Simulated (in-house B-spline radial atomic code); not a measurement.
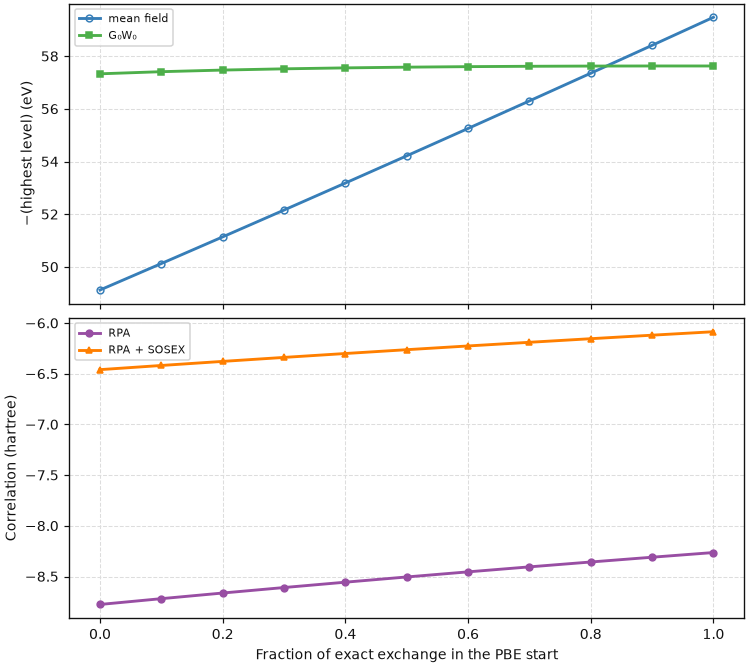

G₀W₀ and RPA for Bk⁴⁺ ([Rn] 5f⁷) as exact exchange is mixed into the PBE start. All-electron spherical atom, scalar X2C, no spin-orbit coupling, Breit or QED terms; computed with a B-spline radial code.

### How do the results depend on the fraction of exact exchange?

The mean-field binding energy of 5f↑ runs from 49.12 eV at fraction 0 to 59.48 eV at 1, the G₀W₀ value only from 57.33 to 57.63 eV. The correction vanishes near a fraction of 0.83. The RPA correlation energy goes from −8.78 to −8.26 hartree, and with SOSEX from −6.46 to −6.09.

Known limits: relativistic terms absent here (spin-orbit coupling, Breit, QED) can be large for so heavy or highly charged an atom or ion.

Cost: 8 timed runs behind this took 17 to 18 s of wall time each (median 18 s), on one thread (processor not recorded).
